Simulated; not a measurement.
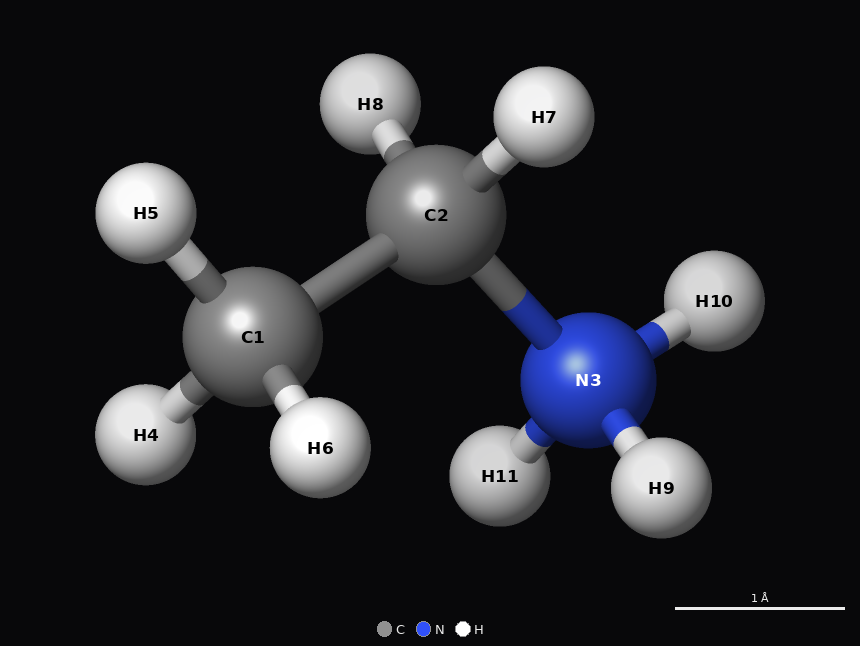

The view is orthographic, and the bar gives the scale. The species has charge +1 and is a spin singlet. Computed geometry: PBE0-D4/def2-TZVP optimisation. No frequency run is at hand to confirm it as a minimum.

Reconstruct the coordinates (Å) as seen: x to the right, y up, z towards the viewer, origin at the mean of the atomic positions.

```xyz
11
C2H8N
C   -1.03  -0.10   0.73
C    0.06   0.62  -0.01
N    0.97  -0.36  -0.72
H   -1.66  -0.69   0.06
H   -1.66   0.63   1.23
H   -0.62  -0.76   1.51
H    0.70   1.20   0.65
H   -0.33   1.28  -0.79
H    1.40  -1.00  -0.05
H    1.72   0.11  -1.23
H    0.44  -0.93  -1.38
```

Time and hardware: the PBE0-D4/def2-TZVP relaxation behind this (11 atoms in its input) took 14 s of wall time on 2 threads of Arm Neoverse V1. The host was shared with other jobs. The program was a development build.
